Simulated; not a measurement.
**SrInSn (built on the sites of a database entry of SrAlGe): following an unstable mode**

Wanted: the energy along a soft mode of SrInSn (built on the sites of a database entry of SrAlGe) and the structure at the end.

Main program and level: unnamed code; DFT PBE+D3(BJ), scalar-relativistic, plane waves, PAW.

The structure was built from a prototype and need not be the compound's stable phase.

## (1) The starting structure

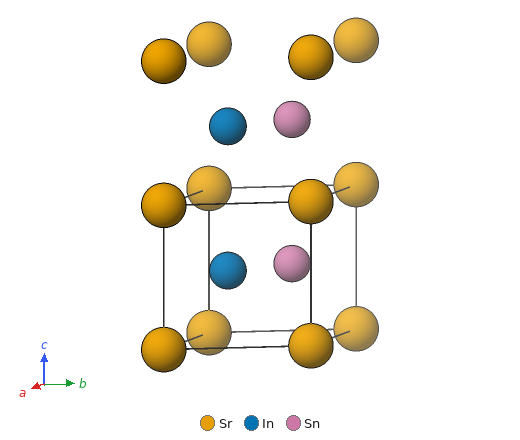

Start, viewed slightly off an axis; strontium orange, indium blue, tin pink. 1×1×2 cells are drawn. Some periodic images of atoms are drawn too.

## (2) Phonons on a q mesh

The cell comes from relaxations at this level that are not shown. Stability and thermal properties need the whole zone. Linear response on a 2×2×2 q mesh gives force constants as far as a supercell of that size would.

The input, input.yaml:

```yaml
crystal:
  lattice:
    - [4.8274933998, 0.0, 0.0]
    - [-2.4137466999, 4.1807319208, 0.0]
    - [0.0, 0.0, 4.6501985837]
  atoms:
    - { symbol: Sr, position: [0.0, 0.0, 0.0] }
    - { symbol: In, position: [0.6666666667, 0.3333333333, 0.5] }
    - { symbol: Sn, position: [0.3333333333, 0.6666666667, 0.5] }
kpoints:
  mp_grid: { grid: [10, 10, 8] }
hamiltonian:
  xc: pbe
  dispersion: d3bj
scf:
  occupations: { method: methfessel_paxton, width: 0.15 }
output:
  eigenvalues: true
phonons:
  method: dfpt
  qmesh: [2, 2, 2]
  temperatures: { t_max: 1000, t_step: 50 }
  qpath:
    path:
      - [[0.0, 0.0, 0.0], [0.5, 0.0, 0.0], [0.33333333, 0.33333333, 0.0], [0.0, 0.0, 0.0], [0.0, 0.0, 0.5], [0.5, 0.0, 0.5], [0.33333333, 0.33333333, 0.5], [0.0, 0.0, 0.5]]
      - [[0.5, 0.0, 0.5], [0.5, 0.0, 0.0]]
      - [[0.33333333, 0.33333333, 0.5], [0.33333333, 0.33333333, 0.0]]
    npoints: 10
```

The run is started by

```bash
> dft run input.yaml --threads 8 --pin off --max-ram 14336MiB --backend cpu --events-out ev --progress --plain --runs-dir out
```

Numbers of over 12 decimals in the logs are rounded to 6 here.

What it wrote:

```text
Engine: dft, aarch64-unknown-linux-gnu
Pseudopotentials: kind: paw
Pseudopotential: Sr, paw, valence charge 10, recommended cutoff 420 eV (normal), Sr.paw
Pseudopotential: In, paw, valence charge 13, recommended cutoff 420 eV (normal), In.paw
Pseudopotential: Sn, paw, valence charge 14, recommended cutoff 420 eV (normal), Sn.paw
Functional definition: PBE
  parameter kappa = 0.804
  parameter beta = 0.066725
  exchange = pbe_x(kappa = kappa, mu = beta*pi^2/3)
  correlation = pbe_c(beta = beta)
Crystal: 3 atoms, lattice volume = 93.852 Å³
Basis set: ecut = 420 eV, 1803 PW (Γ), exchange–correlation on 72×72×64 points (8 copies of the dense FFT grid, shifted against one another)
Bands: 23, of which v1, the nominal top of the filled ones, is band 19 counted from 1 (18 counted from 0)
Symmetry: 12 space group operations
k-points: 70 of 800 (time reversal used)
Non-local potential: Sr, projectors of the file, l = 0: 3, l = 1: 2, l = 2: 2
Non-local potential: In, projectors of the file, l = 0: 2, l = 1: 2, l = 2: 2, l = 3: 2
Non-local potential: Sn, projectors of the file, l = 0: 2, l = 1: 2, l = 2: 2, l = 3: 2
PAW form: soft (Blöchl's): semilocal exchange-correlation on the pseudo side does not see the compensation charge
PAW one-centre angular grid: Sr, 110 points (default); XC on 64 Gauss nodes
PAW one-centre angular grid: In, 590 points (default); XC on 64 Gauss nodes
PAW one-centre angular grid: Sn, 590 points (default); XC on 64 Gauss nodes
Initial density: superposition of atomic densities (neutral atoms: chi_scale 0, normalization atom), corrected by the library's trained network
Initial wavefunctions: pseudopotential atomic-orbital guess
Functional: x = pbe(κ = 0.804, μ = 0.219515), c = pbe(β = 0.066725)
SCF iter   1: F=—  HF=-15168.447947 eV  |F-HF|=—  |Δ(HF+E_count)|=         —  Δρ=2.84e-3  dr2=2.86e-2  ethr=1.77e-3  ⟨swp⟩=8.0  Hψ=9075  notcnv=0
preconditioner: auto → Kerker (q_TF=auto, 2.336 Å⁻¹)  [metal: Δε(μ)=0.059 eV  Ē_g=16.835 eV  σ=0.150 eV  W_gap=0.32  n_scr=20 (ndim 8)  ℏωp=22.7 eV  f_vac=0.000  D(μ)=1.48/eV (n_scr^D=8)]
SCF iter   2: F=—  HF=-15168.443033 eV  |F-HF|=—  |Δ(HF+E_count)|=   4.91e-3  S|Δr|=    0.00e0  Δρ=2.07e-3  dr2=1.71e-2  ethr=7.73e-5  ⟨swp⟩=1.7  Hψ=2304  notcnv=0
SCF iter   3: F=—  HF=-15168.437748 eV  |F-HF|=—  |Δ(HF+E_count)|=   5.29e-3  S|Δr|=    0.00e0  Δρ=7.24e-4  dr2=1.41e-3  ethr=4.63e-5  ⟨swp⟩=2.0  Hψ=1918  notcnv=0
SCF iter   4: F=—  HF=-15168.437277 eV  |F-HF|=—  |Δ(HF+E_count)|=   4.71e-4  S|Δr|=    0.00e0  Δρ=3.94e-4  dr2=2.45e-4  ethr=3.80e-6  ⟨swp⟩=2.1  Hψ=2030  notcnv=0
SCF iter   5: F=—  HF=-15168.437245 eV  |F-HF|=—  |Δ(HF+E_count)|=   3.26e-5  S|Δr|=    0.00e0  Δρ=1.27e-4  dr2=3.22e-5  ethr=6.63e-7  ⟨swp⟩=2.7  Hψ=2903  notcnv=0
SCF iter   6: F=—  HF=-15168.437249 eV  |F-HF|=—  |Δ(HF+E_count)|=   4.06e-6  S|Δr|=    0.00e0  Δρ=4.26e-5  dr2=3.24e-6  ethr=8.69e-8  ⟨swp⟩=3.0  Hψ=2923  notcnv=0
SCF iter   7: F=—  HF=-15168.437251 eV  |F-HF|=—  |Δ(HF+E_count)|=   2.21e-6  S|Δr|=    0.00e0  Δρ=1.11e-5  dr2=2.59e-7  ethr=8.76e-9  ⟨swp⟩=2.0  Hψ=2267  notcnv=0
SCF iter   8: F=—  HF=-15168.437251 eV  |F-HF|=—  |Δ(HF+E_count)|=   2.60e-8  S|Δr|=    0.00e0  Δρ=5.80e-6  dr2=6.79e-8  ethr=7.00e-10  ⟨swp⟩=2.9  Hψ=2883  notcnv=0
SCF iter   9: F=—  HF=-15168.437251 eV  |F-HF|=—  |Δ(HF+E_count)|=   1.80e-8  S|Δr|=    0.00e0  Δρ=1.61e-6  dr2=5.16e-9  ethr=1.84e-10  ⟨swp⟩=2.0  Hψ=2263  notcnv=0
SCF iter  10: F=—  HF=-15168.437251 eV  |F-HF|=—  |Δ(HF+E_count)|=   1.63e-9  S|Δr|=    0.00e0  Δρ=3.43e-7  dr2=8.51e-11  ethr=1.39e-11  ⟨swp⟩=2.0  Hψ=2847  notcnv=0
SCF iter  11: F=-15168.437251 eV  HF=-15168.437251 eV  |F-HF|=0.00e0  |Δ(HF+E_count)|=  2.91e-11  S|Δr|=    0.00e0  Δρ=7.08e-8  dr2=5.26e-12  ethr=1.00e-12  ⟨swp⟩=7.6  Hψ=8161  notcnv=0
the search or the solves at the SCF's close seem to have found levels that the self-consistency loop had missed (the run counts 1). By its estimate they hold under 1e-12 electrons; where the run keeps them, the occupations were computed again with them
SCF 1 converged in 11 iterations: F = -15168.437251 eV  dr2 = 5.26e-12
  greatest PAW one-centre occupation: 0.990 electrons in one spin orbital (limit 2), on the Sn atom at site 2 (counted from 0), in its partial waves of l = 2
phonons: the bands overlap, so this run is a metal and interpolates without the dipole-dipole term. If the crystal is really an insulator or semiconductor, its LO-TO splitting is missing
NSCF: frozen V_eff on 70 k-points
WARN: eigensolver did not converge in 2 slots of this pass, the one above among them; of largest residual over every band (k=5): 1 band(s) unlocked (lowest unlocked band 22, counted from 0; max residual 1.07e-5 eV among the unlocked bands, 1.07e-5 eV over every band); of lowest unlocked band (k=5): band 22
NSCF: frozen V_eff on 155 k-points
DFPT response loops at q = (0, 0, 0) (fractional): preconditioner auto → Kerker (q_TF=auto, 2.336 Å⁻¹) (partly filled bands, converged f_vac=0.000); β = 1.00, the filter's whole step (`scf.mixing.beta` (0.50) is not read by the response loops under this deck's `scf.mixing.preconditioner`; to damp them name `kerker` or `kerker_dos`, under which they read `scf.mixing.beta`, and type it under 1.00, their step now; both keys bind the ground state too); Broyden in place of MSR1
NSCF: frozen V_eff on 310 k-points
DFPT response loops at q = (0, 0, -0.5) (fractional): mixed as the last ones told, above
NSCF: frozen V_eff on 310 k-points
DFPT response loops at q = (0, -0.5, 0) (fractional): mixed as the last ones told, above
NSCF: frozen V_eff on 310 k-points
DFPT response loops at q = (0, -0.5, -0.5) (fractional): mixed as the last ones told, above
SCF converged after 11 iterations
Stability not checked: this state was not tested for a lower state beside it, because cold or Methfessel-Paxton smearing, or corrected tetrahedra, fill the levels in a way that the test cannot read (fill_not_monotonic; see scf.lower_state_search)
Free energy (F): -15168.437251 eV
Harris-Foulkes:  -15168.437251 eV  (|F-HF|=0.00e0)
Internal energy: -15168.436069 eV  (E = F + TS)
E sigma→0 (E₀):  -15168.436955 eV
Entropy (-TS):   -0.001182 eV (-0.394 meV/atom)
Fermi energy:    9.074963 eV
--- Per-component energies (eV) ---
  E_band       = -241.330756
  E_kinetic    = 675.830282
  E_local      = -3008.257193  (includes V_loc(G=0)·N_el)
  E_nonlocal   = 535.456820
  E_hartree    = 1307.198825
  E_xc         = -771.318307
  E_vxc        = -357.857859  (∫ρ·V_xc dr)
  E_paw        = -10986.679695  (= ΣΔE_a)
  E_vpaw       = -700.900570  (= ΣTr[D̂ρ^β])
  E_aug_tail   = 0.000024  (compensation charges beyond the density's cutoff)
  E_ewald      = -2919.713428
  E_disp       = -0.953397  (pairwise vdW)
  E_smearing   = -0.001182  (= −TS)
  E_closure    = -0.000000  (closes the sum)
  Σ components = -15168.437251   (vs F -15168.437251, Δ=0.00e0)
--- Band table (eV; the first three rows and the last of 70) ---
  k-point 0: bands = [... 15 lower, 7.7706, 7.7706, 7.8770, 8.1643, 9.6774, 11.3904, 11.3904, 12.0902]
  k-point 1: bands = [... 15 lower, 7.3652, 7.8467, 7.8467, 7.9896, 10.3206, 10.9974, 10.9974, 12.5907]
  k-point 2: bands = [... 15 lower, 6.3092, 8.0524, 8.0524, 8.1639, 10.4784, 10.4784, 11.2186, 12.4280]
  k-point 69: bands = [... 15 lower, 3.0589, 5.9578, 7.3599, 8.0639, 11.1646, 11.6369, 12.5005, 13.6025]
--- Phonons (Γ-DFPT): 6 representative perturbations + reference (Σ response iterations 18) ---
  ASR residual: 2.666e-4 → 0.000e0 eV/Å²; symmetrization residual: 6.376e-5 eV/Å²
  pairwise dispersion correction: d3bj (s6 = 1.0, s8 = 0.7875, a1 = 0.4289, a2_bohr = 4.4407), with the weights of each atom's references fixed at the reference crystal's, and the forces and stress that the weights' published response gives there kept as a pressure on the atom's counted neighbours (hamiltonian.dispersion)
  ASR residual per site (eV/Å²): 2.67e-4 5.10e-5 6.26e-5
  Γ frequencies (cm⁻¹): -66.53 0.00 0.00 0.00 97.28 97.28 108.67 185.47 185.47
--- Phonons (arbitrary-q DFPT): 4 irreducible q on the 2×2×2 mesh ---
  q = [0.0000, 0.0000, 0.0000] (star 1, of the zone-centre solve; hermiticity 1.60e-5, symmetrization 7.97e-12): -66.53 -0.00 -0.00 0.00 97.28 97.28 108.67 185.47 185.47
  q = [0.0000, 0.0000, -0.5000] (star 1, 6 solved perturbations in 675 linear systems a pass and spin channel, the states on 155 of 800 k-point pairs; hermiticity 1.40e-5, symmetrization 2.24e-8): -67.26 52.20 52.20 61.99 84.35 84.35 108.04 185.92 185.92
  q = [0.0000, -0.5000, 0.0000] (star 3, 9 solved perturbations on 155 of 800 k-point pairs; hermiticity 1.46e-5, symmetrization 1.46e-13): -48.28 35.38 40.38 74.22 83.15 102.01 123.43 154.48 185.07
  q = [0.0000, -0.5000, -0.5000] (star 3, 9 solved perturbations on 155 of 800 k-point pairs; hermiticity 1.49e-5, symmetrization 1.14e-8): -58.56 22.56 46.94 83.66 85.86 98.01 119.14 160.29 182.31
  sum rule: each row above includes the acoustic sum rule's correction from the zone centre's row sums; it moved no ω² by more than (0.91 cm⁻¹)²
  mesh force constants: q→R imaginary residual 1.76e-17; ASR residual 2.666e-4 → 0.000e0 eV/Å²; symmetrization residual 8.882e-15 eV/Å²
  interpolated dispersion: 93 rows × 9 modes
  density of states and harmonic sums: on the 16×16×14 q-mesh, interpolated from the force constants of a 2×2×2 supercell (no non-analytic term)
  largest difference from the sums on the solved wave vectors: F 1.02e-1 eV, S 1.34e-4 and C_V 3.18e-5 eV/K
  zero-point energy: 0.049259 eV/cell   skipped modes (ω ≤ 0): 245, of them read as no rigid motion or as one in doubt: 242 (1.005e0 modes/cell left out, lowest -67.26 cm⁻¹)   left out of the sums: 1.12e-1 of the cell's modes: C_V's classical limit lies that fraction below 3 k_B per atom; for a crystal, a wire or a layer, F and S can be off by more, and a phonons.interpolated_qmesh denser along its periods is the remedy for the sampling
```

The job ended after 1.9 min (8 threads of Arm Neoverse V2, shared host; peak memory 1.3 GiB).

The column dr2 measures how far the density is from self-consistency, as an energy; F and HF (Harris–Foulkes) agree once it is small.

Numbers from this step:

```yaml
volume_per_atom: 31.28 Å³
gap_on_the_k_mesh: 0 eV
sum_rule_residual_before_enforcement: 2.67e-4 eV/Å²
lowest_frequency_on_the_path: -67.26 cm⁻¹
point_group: -6m2
highest_frequency_on_the_path_or_at_a_solved_wavevector: 186.7 cm⁻¹
highest_optical_mode_at_the_zone_centre_no_lo_to_term: 185.5 cm⁻¹
lowest_optical_zone_centre_mode: -66.53 cm⁻¹
lowest_mode_on_the_q_mesh_acoustic_modes_at_gamma_apart: -67.26 cm⁻¹
```

Frequencies (cm⁻¹) solved at each irreducible wavevector; negative means imaginary. Frequencies by wavevector, by row:

| q in reciprocal lattice units | star | mode 1 | mode 2 | mode 3 | mode 4 | mode 5 | mode 6 | mode 7 | mode 8 | mode 9 |
| --- | --- | --- | --- | --- | --- | --- | --- | --- | --- | --- |
| 0 0 0 | 1 | -66.5 | 0 | 0 | 0 | 97.3 | 97.3 | 108.7 | 185.5 | 185.5 |
| 0 0 -0.5 | 1 | -67.3 | 52.2 | 52.2 | 62 | 84.3 | 84.3 | 108 | 185.9 | 185.9 |
| 0 -0.5 0 | 3 | -48.3 | 35.4 | 40.4 | 74.2 | 83.2 | 102 | 123.4 | 154.5 | 185.1 |
| 0 -0.5 -0.5 | 3 | -58.6 | 22.6 | 46.9 | 83.7 | 85.9 | 98 | 119.1 | 160.3 | 182.3 |

Interpolated from a 2×2×2 q mesh. Phonon branches along the path, in cm⁻¹:

| point | branch 1 | branch 2 | branch 3 | branch 4 | branch 5 | branch 6 | branch 7 | branch 8 | branch 9 |
| --- | --- | --- | --- | --- | --- | --- | --- | --- | --- |
| Γ | -66 | 0 | 0 | 0 | 97 | 97 | 109 | 186 | 186 |
| M | -48 | 35 | 40 | 74 | 83 | 102 | 123 | 154 | 185 |
| K | -30 | 16 | 54 | 75 | 79 | 101 | 137 | 141 | 184 |
| Γ | -66 | 0 | 0 | 0 | 97 | 97 | 109 | 186 | 186 |
| A | -67 | 52 | 52 | 62 | 84 | 84 | 108 | 186 | 186 |
| L | -59 | 23 | 47 | 84 | 86 | 98 | 119 | 160 | 182 |
| H | -54 | -8 | 54 | 84 | 85 | 102 | 135 | 136 | 187 |
| A | -67 | 52 | 52 | 62 | 84 | 84 | 108 | 186 | 186 |
| jump to L | -59 | 23 | 47 | 84 | 86 | 98 | 119 | 160 | 182 |
| M | -48 | 35 | 40 | 74 | 83 | 102 | 123 | 154 | 185 |
| jump to H | -54 | -8 | 54 | 84 | 85 | 102 | 135 | 136 | 187 |
| K | -30 | 16 | 54 | 75 | 79 | 101 | 137 | 141 | 184 |

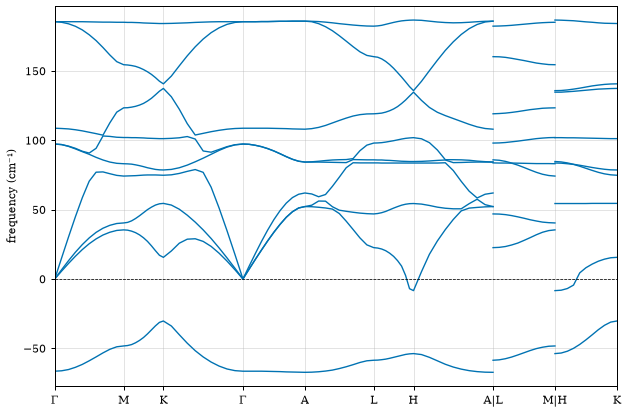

Phonon branches along the path.

Symmetry leaves 4 wavevectors to solve. The lowest mode among them, the acoustic zeros apart, lies at q = (0, 0, -0.5) and is imaginary, 67.3i cm⁻¹, so the energy falls along it.

## (3) The mode frozen in, largest atomic shift 0 Å

The mode followed lies at q = (0, 0, -0.5) with frequency 67.3i cm⁻¹, the softest among the wavevectors solved. At small amplitude the distorted cell has space group no. 187 by a symmetry search on the positions. The undistorted cell that holds it gives the zero of energy on the same k mesh.

System of this step: SrInSn (built on the sites of a database entry of SrAlGe). It takes space group P-6m2 (No. 187, hexagonal). Conventional cell: a = 4.827 Å, b = 4.827 Å, c = 4.650 Å, α = 90.00°, β = 90.00°, γ = 120.00°. Sr has 6 Sn at 3.63 Å and 6 In at 3.63 Å nearest. Nearest to In lie 3 Sn at 2.79 Å and 6 Sr at 3.63 Å. Nearest to Sn lie 3 In at 2.79 Å and 6 Sr at 3.63 Å. Farther neighbours are not listed.

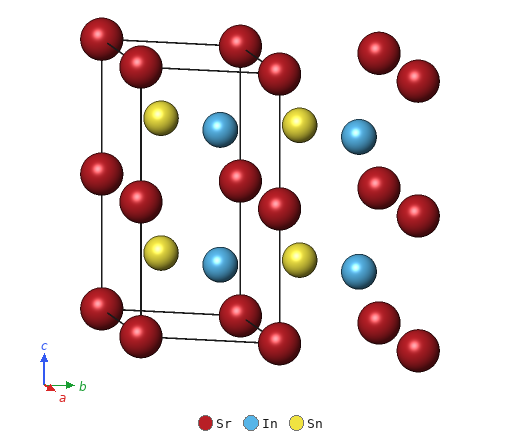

The cell of this step (strontium red, indium blue, tin yellow). 1×2×1 cells are drawn. Some periodic images of atoms are drawn too.

The input, input.yaml:

```yaml
crystal:
  lattice:
    - [-2.4137466999, -4.1807319208, 0.0]
    - [-4.8274933998, 0.0, 0.0]
    - [0.0, 0.0, -9.3003971675]
  atoms:
    - { symbol: Sr, position: [0.0, 0.0, 0.5] }
    - { symbol: Sr, position: [0.0, 0.0, 0.0] }
    - { symbol: In, position: [0.6666666667, 0.6666666667, 0.25] }
    - { symbol: In, position: [0.6666666667, 0.6666666667, 0.75] }
    - { symbol: Sn, position: [0.3333333333, 0.3333333333, 0.25] }
    - { symbol: Sn, position: [0.3333333333, 0.3333333333, 0.75] }
kpoints:
  mp_grid: { grid: [9, 9, 4] }
hamiltonian:
  xc: pbe
  dispersion: d3bj
scf:
  occupations: { method: methfessel_paxton, width: 0.15 }
output:
  forces: true
  stress: true
  eigenvalues: true
```

What it wrote:

```text
[...]
Crystal: 6 atoms, lattice volume = 187.705 Å³
Basis set: ecut = 420 eV, 3619 PW (Γ), exchange–correlation on 72×72×128 points (8 copies of the dense FFT grid, shifted against one another)
Bands: 45, of which v1, the nominal top of the filled ones, is band 37 counted from 1 (36 counted from 0)
Symmetry: 24 space group operations
[...]
k-point 0: bands = [... 33 lower, 7.8746, 8.1626, 8.4262, 8.4262, 8.4904, 9.6773, 10.0412, 10.0412, ... 4 higher]
  k-point 1: bands = [... 33 lower, 7.8454, 7.9873, 8.3020, 8.3020, 8.3816, 10.1479, 10.1479, 10.3212, ... 4 higher]
  k-point 2: bands = [... 33 lower, 8.0512, 8.0512, 8.0512, 8.1616, 8.1616, 10.4798, 10.4798, 10.4798, ... 4 higher]
  k-point 35: bands = [... 33 lower, 5.4471, 8.0694, 8.0694, 8.6578, 8.6578, 12.0242, 12.0242, 12.1671, ... 4 higher]
[key lines of the parts left out:]
SCF converged after 8 iterations
Free energy (F): -30336.873296 eV
Fermi energy:    9.114833 eV
P = ⅓ Tr σ = -0.0181 GPa (-0.181 kbar)
```

Run time: 3.7 s. Hardware: 8 threads; peak memory 0.75 GiB; 28 s of CPU time.

Numbers from this step:

```
pressure                         : -0.01807 GPa
energy from the undistorted cell : 0 meV/atom
```

The run ends at a pressure of -0.02 GPa.

## (4) The mode frozen in, largest atomic shift 0.45 Å

The atoms are moved along the unstable eigenvector, the largest shift by 0.45 Å, with the cell fixed.

input.yaml, the sections that differ from step 3:

```yaml
crystal:
  lattice:
    - [-2.4137466999, -4.1807319208, 0.0]
    - [-4.8274933998, 0.0, 0.0]
    - [0.0, 0.0, -9.3003971675]
  atoms:
    - { symbol: Sr, position: [0.0, 0.0, 0.5] }
    - { symbol: Sr, position: [0.0, 0.0, 0.0] }
    - { symbol: In, position: [0.6666666667, 0.6666666667, 0.2016149696] }
    - { symbol: In, position: [0.6666666667, 0.6666666667, 0.7983850304] }
    - { symbol: Sn, position: [0.3333333333, 0.3333333333, 0.2836158329] }
    - { symbol: Sn, position: [0.3333333333, 0.3333333333, 0.7163841671] }
# kpoints, hamiltonian, scf, output: as in step 3
```

What it wrote:

```text
[...]
Crystal: 6 atoms, lattice volume = 187.705 Å³
Basis set: ecut = 420 eV, 3619 PW (Γ), exchange–correlation on 72×72×128 points (8 copies of the dense FFT grid, shifted against one another)
Bands: 45, of which v1, the nominal top of the filled ones, is band 37 counted from 1 (36 counted from 0)
Symmetry: 12 space group operations
[...]
k-point 0: bands = [... 33 lower, 7.9005, 8.3901, 8.7359, 8.7359, 8.9836, 9.6299, 10.1113, 10.1113, ... 4 higher]
  k-point 1: bands = [... 33 lower, 7.9897, 8.5522, 8.5614, 8.5614, 9.0968, 10.0147, 10.1778, 10.1778, ... 4 higher]
  k-point 2: bands = [... 33 lower, 8.2351, 8.2409, 8.2409, 8.7030, 8.9498, 10.3552, 10.3552, 10.5303, ... 4 higher]
  k-point 35: bands = [... 33 lower, 5.7984, 7.4066, 7.7713, 8.3200, 9.0760, 11.6672, 11.6753, 11.7601, ... 4 higher]
[key lines of the parts left out:]
SCF converged after 8 iterations
Free energy (F): -30337.270406 eV
Fermi energy:    9.144055 eV
P = ⅓ Tr σ = -0.1479 GPa (-1.479 kbar)
```

The job ended after 3.6 s (8 threads; peak memory 0.74 GiB).

This step gave:

| Property | Result |
| --- | --- |
| pressure | -0.1479 GPa |
| energy from the undistorted cell | -66.31 meV/atom |

The energy, extrapolated to zero smearing, is -66.31 meV/atom against the undistorted cell.

The run ends at a pressure of -0.15 GPa, with forces up to 0.25 eV/Å.

## (5) Energy along the mode, all amplitudes (two of the runs are shown above)

An imaginary frequency means negative curvature, so the energy should fall and then rise again as anharmonic terms take over.

Numbers from this step:

| Property | Result |
| --- | --- |
| depth at the lowest point sampled | 66.31 meV/atom |
| largest atomic shift at that point | 0.45 Å |

Table of energy from the parent by largest atomic shift:

```csv
largest atomic shift (Å),energy from the parent (meV/atom)
0.000,0
0.040,-0.803
0.080,-3.21
0.140,-9.72
0.220,-22.9
0.320,-43.8
0.450,-66.3
0.600,-63.3
```

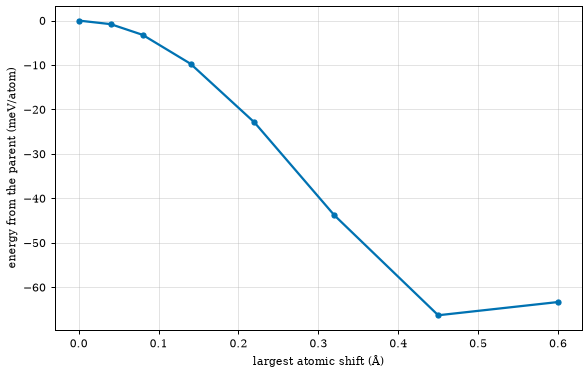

Energy from the parent against largest atomic shift.

Displacement at unit largest shift by atom:

| atom | x (Å) | y (Å) | z (Å) | size |
| --- | --- | --- | --- | --- |
| Sr1 | 0.00 | 0.00 | 0.00 | 0.00 |
| Sr2 | 0.00 | 0.00 | 0.00 | 0.00 |
| In3 | 0.00 | 0.00 | 1.00 | 1.00 |
| In4 | 0.00 | 0.00 | -1.00 | 1.00 |
| Sn5 | 0.00 | 0.00 | -0.69 | 0.69 |
| Sn6 | 0.00 | 0.00 | 0.69 | 0.69 |

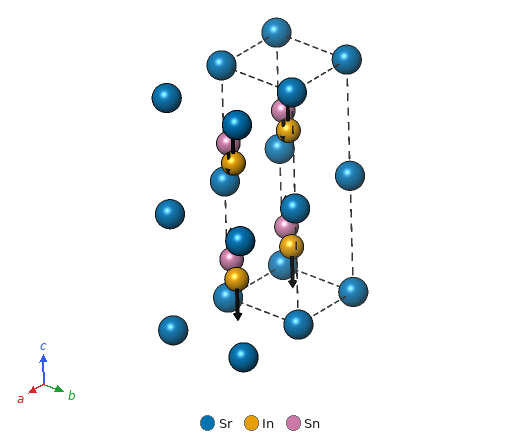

Displacement at unit largest shift as arrows, the longest 1 Å. 2×1×1 cells are drawn. Some periodic images of atoms are drawn too.

The lowest of the steps tried is at 0.45 Å, 66.3 meV/atom below the parent; the bottom of the well need not coincide with a step.

(Part 1 of 3 ends here.)

[Logs are printed without paths, hosts, clocks, repeated set-up lines and the standing remarks that a program may print on its own settings, such as how far it seeks lower states.]

[Hosts, paths, dates, database ids (printed as entryN), source tags and the programs' standing remarks are cut or masked in the printed files.]
